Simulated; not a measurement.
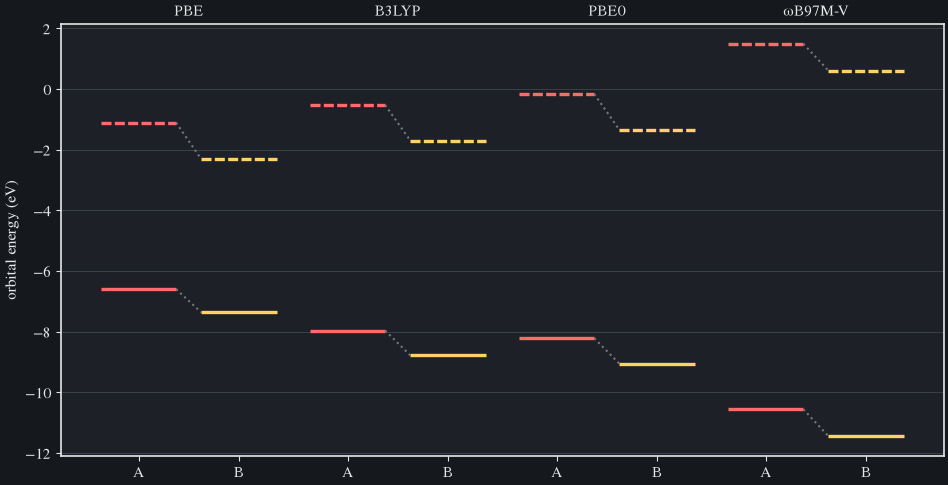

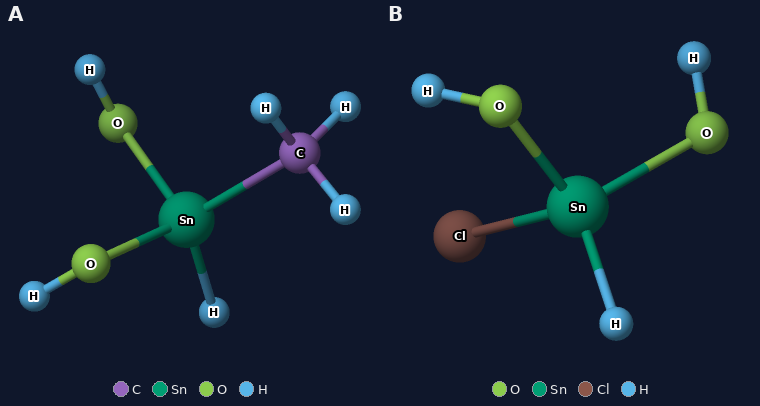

One change: A, CH₆O₂Sn (SMILES [CH3][SnH]([OH])[OH]), becomes B, SnH₃O₂Cl (SMILES [OH][SnH]([OH])[Cl]). CH₃ on Sn is replaced by Cl. HOMO (solid) and LUMO (dashed) computed in def2-TZVPP at PBE0-D4/def2-TZVP geometries, both minima by their frequencies, gas phase. Empty levels above zero depend strongly on the basis.

Q: What does the change do to HOMO and LUMO?

A: PBE: the HOMO falls by 0.76 eV, the LUMO falls by 1.20 eV, and the separation goes from 5.49 to 5.05 eV. B3LYP: the HOMO falls by 0.82 eV, the LUMO falls by 1.17 eV, and the separation goes from 7.44 to 7.08 eV. PBE0: the HOMO falls by 0.84 eV, the LUMO falls by 1.18 eV, and the separation goes from 8.05 to 7.71 eV. ωB97M-V: the HOMO falls by 0.89 eV, the LUMO falls by 0.89 eV, and the separation goes from 12.05 to 12.05 eV.

Q: Do the functionals agree on the effect?

A: They agree on the direction for both levels; the HOMO shift lies between −0.89 and −0.76 eV and the LUMO shift between −1.20 and −0.89 eV, while the separations themselves differ by up to 7.0 eV between functionals.

Caveats: core potentials past krypton; spin-orbit coupling is left out, and with Sn it can shift these values.
